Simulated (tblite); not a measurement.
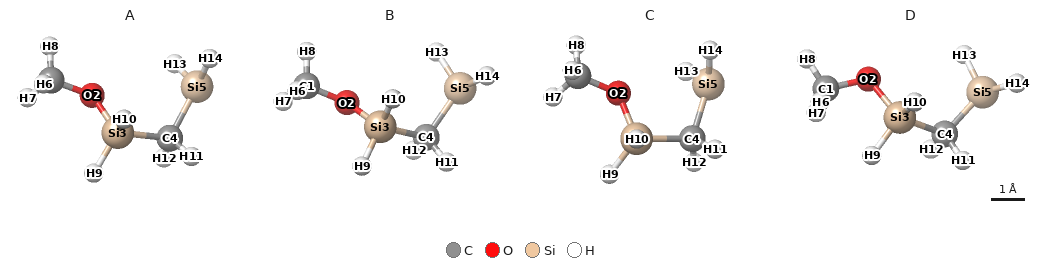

4 geometries from one relaxation of C2H9OSi2 (multiplicity 2), in shuffled order. Style: ball-and-stick. Shown at a tilt.

Method: GFN2-xTB geometry optimisation, gas phase (tblite 0.8.0). 

Q: Put them in the order of the run, from the start to the converged end.

A: D, B, A, C. They are steps 0, 51, 96, 142, at +58.0 kJ/mol, +4.34 kJ/mol, +2.17 kJ/mol relative to the last. The largest move after the best rigid fit is that of H14, 1.79 Å. By element the largest moves are H 1.79 Å, Si 0.69 Å, C 0.57 Å, O 0.54 Å. Near-neighbour distances that change, for instance: O2–Si3 1.728 → 1.628 Å, C4–Si5 1.819 → 1.899 Å, Si3–C4 1.837 → 1.893 Å, C4–H11 1.129 → 1.089 Å. Bond angles that change, for instance: C1–O2–Si3 110.9° → 127.2°, O2–Si3–C4 111.5° → 100.5°, C4–Si3–H9 107.3° → 113.9°. Among other motions, groups turn about Si3–C4 by about 45°, O2–Si3 by about 40°, C1–O2 by about 20°. After 142 geometry steps the energy has fallen by 58.0 kJ/mol.

Cost: the GFN2-xTB geometry optimisation behind this (14 atoms in its input) took 0.81 s on one thread of Arm Neoverse V1, with a peak memory of 0.18 GiB. The host was shared with other jobs.
